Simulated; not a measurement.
**Run report: PtSe$_{2}$, geometry relaxation (part 1 of 2)**

PtSe$_{2}$ (slab, 3 atoms in the cell), computed with DFT PBE+D3(BJ), scalar-relativistic, plane waves, PAW, no spin polarisation.

Figures and captions count atoms from 1; the log counts them from 0 in places.

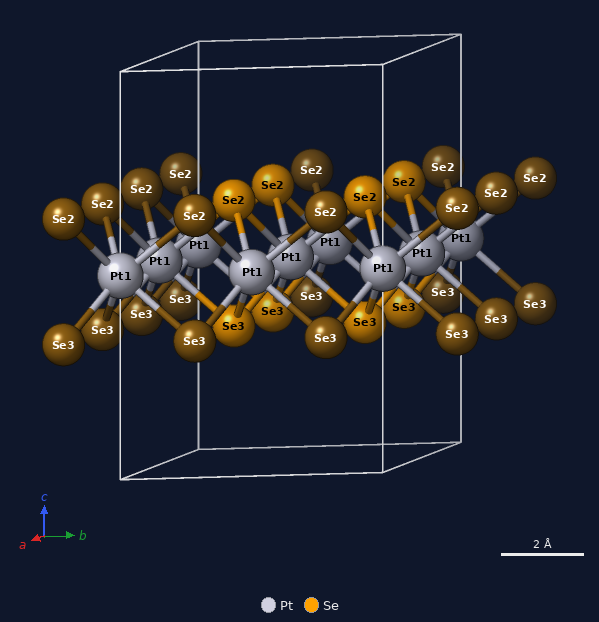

Fig. 1: The input geometry (ball-and-stick view of the 2 × 2 repeat of the cell, with the vacuum cut short, seen slightly off an axis; neighbours outside the cell are drawn fainter; atoms are numbered from 1 in the order of the input).

Input:
```yaml
crystal:
  lattice:
    - [3.31752416, 0.0, 0.0]
    - [-1.65876208, 2.8730602002, 0.0]
    - [0.0, 0.0, 32.0]
  atoms:
    - { symbol: Pt, position: [0.0, 0.0, 0.5] }
    - { symbol: Se, position: [0.3333333333, 0.6666666667, 0.5486650622] }
    - { symbol: Se, position: [0.3333333333, 0.6666666667, 0.4513349378] }
  periodic: [true, true, false]
basis:
  ecutwfc: 420
kpoints:
  mp_grid: { grid: [9, 9, 1] }
hamiltonian:
  xc: pbe
  dispersion: d3bj
scf:
  occupations: { method: gaussian, width: 0.1 }
output:
  forces: true
  stress: true
  eigenvalues: true
relax:
  adjacent_minimum: "off"
  f_tol: 0.05
  max_steps: 80
  cell: { stress_2d_tol: 0.02 }
```

Run on 1 thread of Intel Xeon @ 2.50GHz (Skylake/Cascade Lake), 32 GiB of memory available, shared host.

Launch command:
```bash
dft run input.yaml --threads 1 --pin off --max-ram 3072MiB --backend cpu --events-out ev --progress --plain --runs-dir out
```

Output:
```
Engine: dft, x86_64-unknown-linux-gnu
Pseudopotentials: kind: paw
Pseudopotential: Pt, paw, valence charge 18, recommended cutoff 420 eV (normal), Pt.paw
Pseudopotential: Se, paw, valence charge 16, recommended cutoff 420 eV (normal), Se.paw
Functional definition: PBE
  parameter kappa = 0.804
  parameter beta = 0.06672455060314922
  exchange = pbe_x(kappa = kappa, mu = beta*pi^2/3)
  correlation = pbe_c(beta = beta)
Crystal: 3 atoms, lattice volume = 305.006 Å³
Basis set: ecut = 420 eV, 6047 PW (Γ), exchange–correlation on 48×48×432 points (8 copies of the dense FFT grid, shifted against one another)
Bands: 30, of which v1, the nominal top of the filled ones, is band 25 counted from 1 (24 counted from 0)
Symmetry: 12 space group operations
Space group: P-6m2 (ITA 187), of the structure as read, at distance tolerance 6.7e-5 Å
k-points: 12 of 81 (time reversal used)
Non-local potential: Pt, projectors of the file, l = 0: 3, l = 1: 2, l = 2: 2, l = 3: 1
Non-local potential: Se, projectors of the file, l = 0: 2, l = 1: 2, l = 2: 3, l = 3: 1
PAW form: soft (Blöchl's): semilocal exchange-correlation on the pseudo side does not see the compensation charge
PAW one-centre angular grid: Pt, 590 points (default); XC on 64 Gauss nodes
PAW one-centre angular grid: Se, 590 points (default); XC on 64 Gauss nodes
Initial density: superposition of atomic densities (neutral atoms: chi_scale 0, normalization atom), corrected by the library's trained network
Initial wavefunctions: pseudopotential atomic-orbital guess
Functional: x = pbe(κ = 0.804, μ = 0.2195149727645171), c = pbe(β = 0.06672455060314922)
SCF iter   1: F=—  HF=-23461.576770 eV  |F-HF|=—  |Δ(HF+E_count)|=         —  Δρ=3.25e-3  dr2=4.90e-2  ethr=1.77e-3  ⟨swp⟩=12.8  Hψ=2361  notcnv=0
preconditioner: auto → LDOS  [metal: Δε(μ)=0.128 eV  Ē_g=9.602 eV  σ=0.100 eV  W_gap=0.50  n_scr=20 (ndim 8)  ℏωp=10.0 eV  f_vac=0.783  D(μ)=1.53/eV (n_scr^D=8)  β→1.0]
SCF iter   2: F=—  HF=-23461.560743 eV  |F-HF|=—  |Δ(HF+E_count)|=   1.60e-2  Δρ=1.32e-3  dr2=4.25e-3  ethr=9.79e-5  ⟨swp⟩=3.4  Hψ=979  notcnv=0  defer=8
SCF iter   3: F=—  HF=-23461.563973 eV  |F-HF|=—  |Δ(HF+E_count)|=   3.23e-3  Δρ=3.27e-4  dr2=7.24e-4  ethr=8.51e-6  ⟨swp⟩=3.6  Hψ=870  notcnv=0  defer=8
SCF iter   4: F=—  HF=-23461.564018 eV  |F-HF|=—  |Δ(HF+E_count)|=   4.59e-5  Δρ=1.13e-4  dr2=5.07e-5  ethr=1.45e-6  ⟨swp⟩=3.6  Hψ=734  notcnv=0  defer=8
SCF iter   5: F=—  HF=-23461.564031 eV  |F-HF|=—  |Δ(HF+E_count)|=   1.27e-5  Δρ=2.59e-5  dr2=2.33e-6  ethr=1.01e-7  ⟨swp⟩=3.3  Hψ=744  notcnv=0  defer=8
SCF iter   6: F=—  HF=-23461.564041 eV  |F-HF|=—  |Δ(HF+E_count)|=   9.44e-6  Δρ=6.79e-6  dr2=2.20e-7  ethr=4.66e-9  ⟨swp⟩=4.7  Hψ=872  notcnv=0  defer=8
iter 7 did not close the SCF: its close was put off until two iterations running show no level that it waits for move by more than its bar (scf_convergence_deferred on its scf_iter line)
SCF iter   7: F=-23461.564041 eV  HF=-23461.564041 eV  |F-HF|=2.53e-7  |Δ(HF+E_count)|=   8.22e-8  Δρ=1.97e-6  dr2=1.37e-8  ethr=2.00e-10  ⟨swp⟩=15.8  Hψ=2274  notcnv=0
iter 8 did not close the SCF: its close was put off until two iterations running show no level that it waits for move by more than its bar (scf_convergence_deferred on its scf_iter line)
SCF iter   8: F=-23461.564041 eV  HF=-23461.564041 eV  |F-HF|=4.07e-8  |Δ(HF+E_count)|=   2.19e-7  Δρ=6.09e-7  dr2=1.31e-9  ethr=2.73e-11  ⟨swp⟩=5.6  Hψ=1585  notcnv=0
SCF iter   9: F=-23461.564041 eV  HF=-23461.564041 eV  |F-HF|=6.53e-9  |Δ(HF+E_count)|=   3.50e-8  Δρ=1.24e-7  dr2=1.16e-10  ethr=2.61e-12  ⟨swp⟩=4.0  Hψ=1350  notcnv=0
SCF 1 converged in 9 iterations: F = -23461.564041 eV  dr2 = 1.16e-10
  greatest PAW one-centre occupation: 1.000 electrons in one spin orbital (limit 2), on the Pt atom at site 0 (counted from 0), in its partial waves of l = 0
relax step   1: F+E_penalty+E_count = -23461.56404087 eV  Δ(F+E_penalty+E_count) = +0.000e0 eV  max|allowed force component| = 1.539e0 eV/Å  Δτ_max = 0.0000 Å  P = +10.182 N/m  Ω = 305.006 Å³  fix = [c, alpha, beta]  reactions: c +0.000 N/m  (9 SCF iters, dr2 threshold 1.00e-7 eV, accepted)
Crystal: 3 atoms, lattice volume = 335.413 Å³
Basis set: ecut = 420 eV, 6545 PW (Γ), exchange–correlation on 48×48×432 points (8 copies of the dense FFT grid, shifted against one another)
Initial density: handed on by an earlier stage of this run
Initial wavefunctions: those handed on with the density
iter 1 solved again at ethr=1.75e-4 eV; its pass at ethr=3.10e-3 eV (dr2=8.75e-2 eV) is discarded
SCF iter   1: F=—  HF=-23461.864295 eV  |F-HF|=—  |Δ(HF+E_count)|=         —  Δρ=3.97e-3  dr2=8.95e-2  ethr=1.75e-4  ⟨swp⟩=1.9  Hψ=2543  notcnv=0
preconditioner: auto → LDOS  [insulator: Δε(μ)=0.165 eV  Ē_g=8.841 eV  σ=0.100 eV  W_gap=0.67  n_scr=20 (ndim 8)  ℏωp=9.5 eV  f_vac=0.779  D(μ)=1.52/eV (n_scr^D=8)  ε∞_Penn≈2.2  β→1.0]
SCF iter   2: F=—  HF=-23461.851026 eV  |F-HF|=—  |Δ(HF+E_count)|=   1.33e-2  Δρ=1.42e-3  dr2=1.43e-2  ethr=1.75e-4  ⟨swp⟩=4.4  Hψ=834  notcnv=0
SCF iter   3: F=—  HF=-23461.853211 eV  |F-HF|=—  |Δ(HF+E_count)|=   2.18e-3  Δρ=4.47e-4  dr2=1.98e-3  ethr=2.87e-5  ⟨swp⟩=2.6  Hψ=738  notcnv=0  defer=4
SCF iter   4: F=—  HF=-23461.852908 eV  |F-HF|=—  |Δ(HF+E_count)|=   3.03e-4  Δρ=9.42e-5  dr2=3.63e-5  ethr=3.96e-6  ⟨swp⟩=3.9  Hψ=823  notcnv=0  defer=4
SCF iter   5: F=—  HF=-23461.852920 eV  |F-HF|=—  |Δ(HF+E_count)|=   1.28e-5  Δρ=2.02e-5  dr2=1.43e-6  ethr=7.26e-8  ⟨swp⟩=3.4  Hψ=793  notcnv=0  defer=4
iter 6 did not close the SCF: its close was put off until two iterations running show no level that it waits for move by more than its bar (scf_convergence_deferred on its scf_iter line)
SCF iter   6: F=-23461.852931 eV  HF=-23461.852931 eV  |F-HF|=3.47e-7  |Δ(HF+E_count)|=   1.06e-5  Δρ=4.88e-6  dr2=7.67e-8  ethr=6.00e-10  ⟨swp⟩=15.4  Hψ=2321  notcnv=0
iter 7 did not close the SCF: its close was put off until two iterations running show no level that it waits for move by more than its bar (scf_convergence_deferred on its scf_iter line)
SCF iter   7: F=-23461.852931 eV  HF=-23461.852931 eV  |F-HF|=2.70e-7  |Δ(HF+E_count)|=   1.27e-7  Δρ=1.47e-6  dr2=3.83e-9  ethr=1.53e-10  ⟨swp⟩=4.4  Hψ=1575  notcnv=0
SCF iter   8: F=-23461.852931 eV  HF=-23461.852931 eV  |F-HF|=4.48e-8  |Δ(HF+E_count)|=   2.26e-7  Δρ=3.43e-7  dr2=2.62e-10  ethr=7.65e-12  ⟨swp⟩=4.6  Hψ=1412  notcnv=0
SCF 2 converged in 8 iterations: F = -23461.852931 eV  dr2 = 2.62e-10
relax step   2: F+E_penalty+E_count = -23461.85293148 eV  Δ(F+E_penalty+E_count) = -2.889e-1 eV  max|allowed force component| = 6.014e-1 eV/Å  Δτ_max = 0.0709 Å  P = -0.985 N/m  Ω = 335.413 Å³  energy of the carried Pulay correction = -1.111e-3 eV  fix = [c, alpha, beta]  reactions: c -0.000 N/m  (8 SCF iters, dr2 threshold 3.00e-7 eV, accepted)
Crystal: 3 atoms, lattice volume = 342.531 Å³
Basis set: ecut = 420 eV, 6665 PW (Γ), exchange–correlation on 48×48×432 points (8 copies of the dense FFT grid, shifted against one another)
iter 1 solved again at ethr=9.60e-6 eV; its pass at ethr=3.10e-3 eV (dr2=4.80e-3 eV) is discarded
SCF iter   1: F=—  HF=-23461.899356 eV  |F-HF|=—  |Δ(HF+E_count)|=         —  Δρ=1.41e-3  dr2=4.11e-3  ethr=9.60e-6  ⟨swp⟩=3.8  Hψ=2525  notcnv=0
preconditioner: auto → LDOS  [insulator: Δε(μ)=0.118 eV  Ē_g=8.941 eV  σ=0.100 eV  W_gap=0.55  n_scr=20 (ndim 8)  ℏωp=9.4 eV  f_vac=0.784  D(μ)=2.27/eV (n_scr^D=10)  ε∞_Penn≈2.1  β→1.0]
SCF iter   2: F=—  HF=-23461.899445 eV  |F-HF|=—  |Δ(HF+E_count)|=   8.89e-5  Δρ=5.29e-4  dr2=2.63e-3  ethr=8.22e-6  ⟨swp⟩=2.4  Hψ=664  notcnv=0
SCF iter   3: F=—  HF=-23461.898842 eV  |F-HF|=—  |Δ(HF+E_count)|=   6.03e-4  Δρ=2.03e-4  dr2=1.82e-4  ethr=5.25e-6  ⟨swp⟩=3.8  Hψ=782  notcnv=0
SCF iter   4: F=—  HF=-23461.898830 eV  |F-HF|=—  |Δ(HF+E_count)|=   1.19e-5  Δρ=3.69e-5  dr2=7.62e-6  ethr=3.64e-7  ⟨swp⟩=3.6  Hψ=693  notcnv=0
SCF iter   5: F=—  HF=-23461.898841 eV  |F-HF|=—  |Δ(HF+E_count)|=   1.06e-5  Δρ=1.12e-5  dr2=9.44e-7  ethr=1.52e-8  ⟨swp⟩=3.5  Hψ=764  notcnv=0
SCF iter   6: F=-23461.898843 eV  HF=-23461.898843 eV  |F-HF|=1.95e-7  |Δ(HF+E_count)|=   1.64e-6  Δρ=1.77e-6  dr2=1.57e-8  ethr=6.00e-10  ⟨swp⟩=13.6  Hψ=2155  notcnv=0
SCF 3 converged in 6 iterations: F = -23461.898843 eV  dr2 = 1.57e-8
relax step   3: F+E_penalty+E_count = -23461.89884289 eV  Δ(F+E_penalty+E_count) = -4.591e-2 eV  max|allowed force component| = 1.694e-1 eV/Å  Δτ_max = 0.0684 Å  P = -0.020 N/m  Ω = 342.531 Å³  energy of the carried Pulay correction = -1.357e-3 eV  fix = [c, alpha, beta]  reactions: c -0.000 N/m  (6 SCF iters, dr2 threshold 3.00e-7 eV, accepted)
Crystal: 3 atoms, lattice volume = 349.068 Å³
Basis set: ecut = 420 eV, 6773 PW (Γ), exchange–correlation on 48×48×432 points (8 copies of the dense FFT grid, shifted against one another)
iter 1 solved again at ethr=6.42e-6 eV; its pass at ethr=3.10e-3 eV (dr2=3.21e-3 eV) is discarded
SCF iter   1: F=—  HF=-23461.906063 eV  |F-HF|=—  |Δ(HF+E_count)|=         —  Δρ=1.07e-3  dr2=3.55e-3  ethr=6.42e-6  ⟨swp⟩=3.4  Hψ=2493  notcnv=0
preconditioner: auto → LDOS  [metal: Δε(μ)=0.067 eV  Ē_g=9.004 eV  σ=0.100 eV  W_gap=0.36  n_scr=20 (ndim 8)  ℏωp=9.3 eV  f_vac=0.786  D(μ)=3.12/eV (n_scr^D=12)  β→1.0]
SCF iter   2: F=—  HF=-23461.905736 eV  |F-HF|=—  |Δ(HF+E_count)|=   3.27e-4  Δρ=4.32e-4  dr2=1.91e-3  ethr=6.42e-6  ⟨swp⟩=3.3  Hψ=776  notcnv=0
SCF iter   3: F=—  HF=-23461.905415 eV  |F-HF|=—  |Δ(HF+E_count)|=   3.21e-4  Δρ=2.28e-4  dr2=2.63e-4  ethr=3.81e-6  ⟨swp⟩=2.3  Hψ=547  notcnv=0
SCF iter   4: F=—  HF=-23461.905407 eV  |F-HF|=—  |Δ(HF+E_count)|=   7.97e-6  Δρ=6.77e-5  dr2=3.65e-5  ethr=5.26e-7  ⟨swp⟩=3.2  Hψ=668  notcnv=0
SCF iter   5: F=—  HF=-23461.905415 eV  |F-HF|=—  |Δ(HF+E_count)|=   7.53e-6  Δρ=1.31e-5  dr2=1.40e-6  ethr=7.31e-8  ⟨swp⟩=3.2  Hψ=687  notcnv=0
SCF iter   6: F=-23461.905417 eV  HF=-23461.905417 eV  |F-HF|=1.85e-7  |Δ(HF+E_count)|=   2.04e-6  Δρ=2.81e-6  dr2=4.15e-8  ethr=6.00e-10  ⟨swp⟩=13.2  Hψ=2215  notcnv=0
SCF 4 converged in 6 iterations: F = -23461.905417 eV  dr2 = 4.15e-8
relax step   4: F+E_penalty+E_count = -23461.90541684 eV  Δ(F+E_penalty+E_count) = -6.574e-3 eV  max|allowed force component| = 2.433e-2 eV/Å  Δτ_max = 0.0405 Å  P = +0.173 N/m  Ω = 349.068 Å³  energy of the carried Pulay correction = -1.577e-3 eV  fix = [c, alpha, beta]  reactions: c +0.000 N/m  (6 SCF iters, dr2 threshold 3.00e-7 eV, accepted)
Crystal: 3 atoms, lattice volume = 350.217 Å³
iter 1 solved again at ethr=1.67e-7 eV; its pass at ethr=3.10e-3 eV (dr2=8.37e-5 eV) is discarded
SCF iter   1: F=—  HF=-23461.905562 eV  |F-HF|=—  |Δ(HF+E_count)|=         —  Δρ=1.31e-4  dr2=1.02e-4  ethr=1.67e-7  ⟨swp⟩=4.2  Hψ=2277  notcnv=0
preconditioner: auto → LDOS  [metal: Δε(μ)=0.068 eV  Ē_g=8.980 eV  σ=0.100 eV  W_gap=0.36  n_scr=20 (ndim 8)  ℏωp=9.3 eV  f_vac=0.786  D(μ)=3.11/eV (n_scr^D=12)  β→1.0]
SCF iter   2: F=—  HF=-23461.905541 eV  |F-HF|=—  |Δ(HF+E_count)|=   2.09e-5  Δρ=4.27e-5  dr2=1.52e-5  ethr=1.67e-7  ⟨swp⟩=2.2  Hψ=459  notcnv=0
SCF iter   3: F=—  HF=-23461.905537 eV  |F-HF|=—  |Δ(HF+E_count)|=   3.43e-6  Δρ=2.64e-5  dr2=3.51e-6  ethr=3.05e-8  ⟨swp⟩=3.1  Hψ=700  notcnv=0
SCF iter   4: F=—  HF=-23461.905537 eV  |F-HF|=—  |Δ(HF+E_count)|=   2.63e-7  Δρ=4.70e-6  dr2=2.14e-7  ethr=7.02e-9  ⟨swp⟩=2.8  Hψ=680  notcnv=0
SCF iter   5: F=-23461.905538 eV  HF=-23461.905538 eV  |F-HF|=1.27e-7  |Δ(HF+E_count)|=   5.35e-7  Δρ=9.94e-7  dr2=1.66e-9  ethr=8.66e-11  ⟨swp⟩=12.7  Hψ=2198  notcnv=0
SCF 5 converged in 5 iterations: F = -23461.905538 eV  dr2 = 1.66e-9
relax step   5: F+E_penalty+E_count = -23461.90553812 eV  Δ(F+E_penalty+E_count) = -1.213e-4 eV  max|allowed force component| = 7.013e-3 eV/Å  Δτ_max = 0.0009 Å  P = -0.015 N/m  Ω = 350.217 Å³  energy of the carried Pulay correction = -1.615e-3 eV  fix = [c, alpha, beta]  reactions: c -0.000 N/m  (5 SCF iters, dr2 threshold 4.33e-8 eV, accepted)
Initial wavefunctions: pseudopotential atomic-orbital guess (no wavefunctions were taken with the density)
iter 1 solved again at ethr=4.51e-7 eV; its pass at ethr=3.10e-3 eV (dr2=2.26e-4 eV) is discarded
```
